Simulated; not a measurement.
C4H12OSi

```yaml
atoms:
  - { symbol: Si, position_ang: [-2.2464, -0.2927, 0.6256] }
  - { symbol: C, position_ang: [0.8570, -0.4735, 1.0886] }
  - { symbol: H, position_ang: [-3.4894, 0.4321, 0.2713] }
  - { symbol: H, position_ang: [-2.3050, -1.6795, 0.0809] }
  - { symbol: H, position_ang: [-2.1422, -0.3969, 2.1074] }
  - { symbol: O, position_ang: [-1.0212, 0.5790, -0.0240] }
  - { symbol: C, position_ang: [0.3549, 0.2163, -0.1711] }
  - { symbol: C, position_ang: [1.1030, 1.5179, -0.3996] }
  - { symbol: C, position_ang: [0.4906, -0.6995, -1.3784] }
  - { symbol: H, position_ang: [1.9202, -0.7062, 0.9989] }
  - { symbol: H, position_ang: [0.7175, 0.1687, 1.9608] }
  - { symbol: H, position_ang: [0.3266, -1.4146, 1.2631] }
  - { symbol: H, position_ang: [0.9844, 2.1788, 0.4612] }
  - { symbol: H, position_ang: [2.1682, 1.3309, -0.5526] }
  - { symbol: H, position_ang: [0.7080, 2.0275, -1.2804] }
  - { symbol: H, position_ang: [0.1012, -0.2049, -2.2704] }
  - { symbol: H, position_ang: [1.5380, -0.9558, -1.5528] }
  - { symbol: H, position_ang: [-0.0657, -1.6277, -1.2283] }
```

The product side of a reaction path; geometry: PBE0-D4/def2-TZVP.

Theory: RKS PBE0-D4/def2-TZVPP.

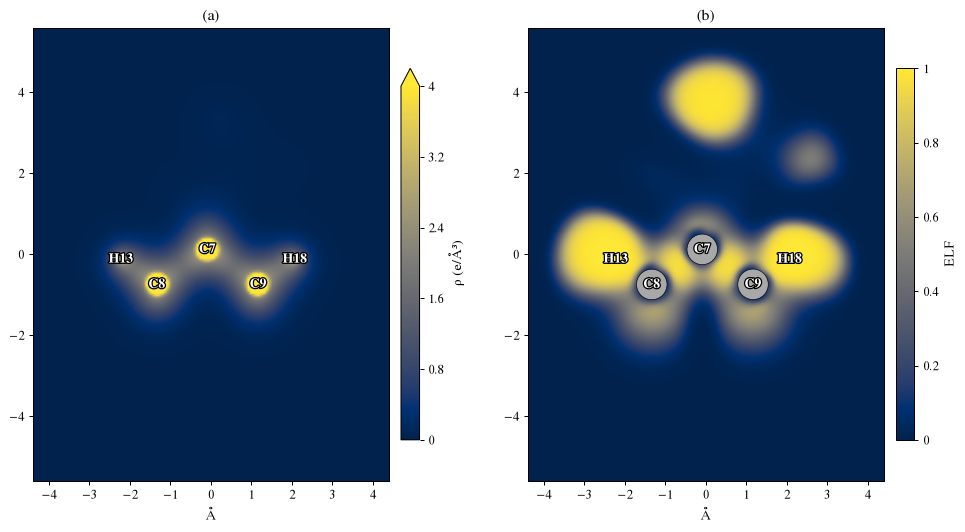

Figure 1. (a) total electron density; (b) ELF on the plane of atoms C8, C7 and C9. Grey discs cover the atomic cores in the ELF map.

> Describe what can be read from this map.

The plane passes through C and H nuclei. C–C (1.52 Å): ρ at the midpoint is about 1.7 e/Å³; the ELF peaks at about 0.95 between the atoms; a shared electron pair. C–H (1.09 Å): ρ at the midpoint is about 2 e/Å³; the ELF climbs to about 1 towards the hydrogen, as it does in any bond to H; an ordinary covalent bond to hydrogen.

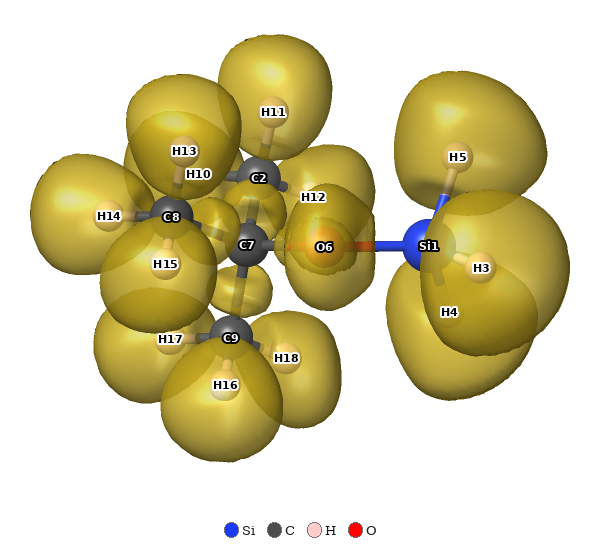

Figure 2. Isosurface of the electron localisation function at 0.75 (yellow), seen across its widest extent. Only the valence region is drawn (cores and ρ < 0.01 e/Å³ removed).

> Identify the bonds, lone pairs and shells in this picture.

The surface consists of three regions between bonded C–C atoms (shared pairs), twelve regions around hydrogen nuclei and one region on O in which the atom's valence shell and bonds are merged. Profiles from the grid: C–O (1.43 Å): the ELF peaks at about 0.85 between the atoms: a shared but strongly polarised pair.

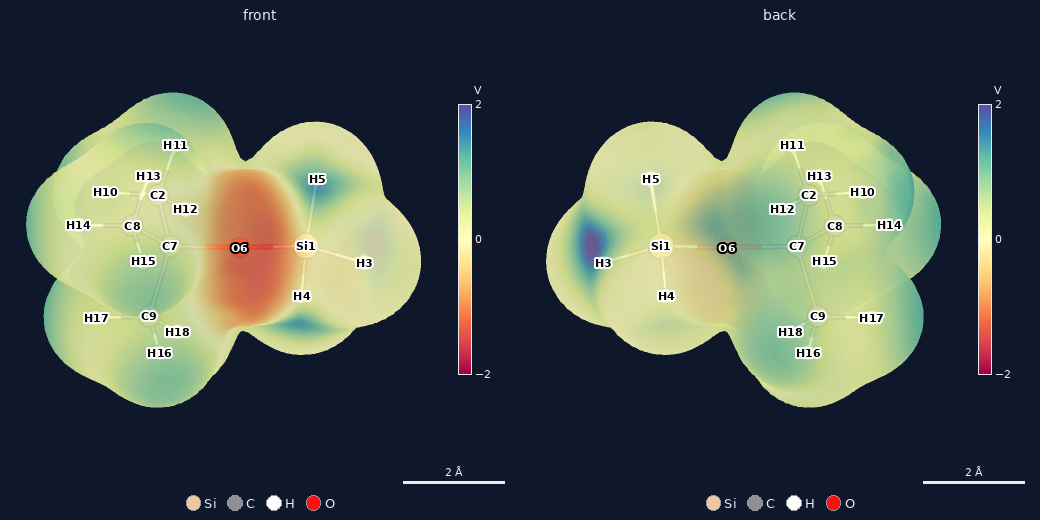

Figure 3. The molecular electrostatic potential painted on the density surface at 0.004 e/bohr³, seen from the front and from behind; red is negative and blue positive.

> Describe the electrostatic potential map.

The most negative region (about −1.4 V) lies over O6, the most positive (about +1.7 V) over Si1. O6 is a likely acceptor of a hydrogen bond.

Run time: the PBE0-D4/def2-TZVPP run behind this (18 atoms in its input) took 2.1 s (wall time) on one NVIDIA H100 GPU, with 4 threads of AMD EPYC 7R13. Command: `dft run in.yaml --threads 4 --pin off --events-out ev --progress --plain --max-ram 46080MiB --backend cuda --devices 0, --max-vram 37GiB`. The host and GPU were shared, so the time is rough. The program was a development build.
